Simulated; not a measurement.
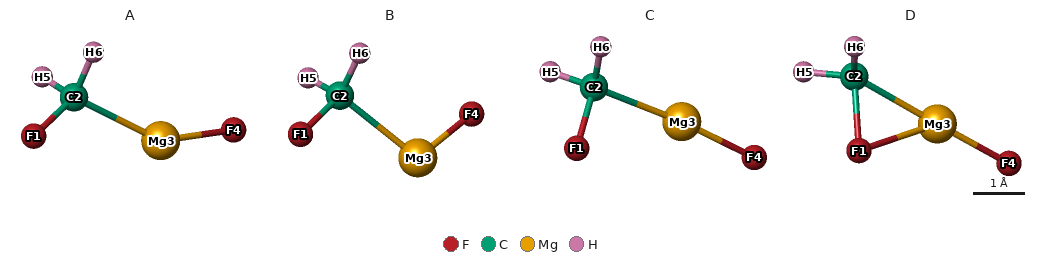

4 geometries from one relaxation of CH$_{2}$F$_{2}$Mg, in shuffled order. The picture is a ball-and-stick view, seen at a tilt.

The run was meant to prepare an end point of a later path (torsion) calculation, from a guessed geometry; whether the relaxed structure still is that end point isn't judged here.

Theory: RKS PBE-D4/def2-SVP. Set-up: no spin polarisation; force threshold 0.015 eV/Å; at most 40 steps.

> Order the frames from highest to lowest energy.

B, A, C, D. They are steps 0, 3, 9, 18, at +19.8 kcal/mol, +5.46 kcal/mol, +1.21 kcal/mol relative to the last. F4 moves most after the best rigid fit: 1.04 Å. By element the largest moves are F 1.04 Å, Mg 0.70 Å, H 0.60 Å, C 0.40 Å. Some distances before and after: F1–Mg3 2.810 → 2.087 Å, F1–C2 1.375 → 1.536 Å, Mg3–F4 1.716 → 1.776 Å, C2–H5 1.092 → 1.109 Å. Among the angles between lasting bonds that change: C2–Mg3–F4 111.0° → 179.1°, F1–C2–Mg3 106.8° → 68.9°, Mg3–C2–H6 111.2° → 125.5°. After 18 geometry steps the energy has fallen by 19.8 kcal/mol. Largest force component: 1.5 eV/Å at the start, 0.008 eV/Å at the end. The run took 47 s on 1 thread of Intel(R) Xeon(R) Processor @ 2.70GHz, on a shared host, peak memory 0.14 GiB.
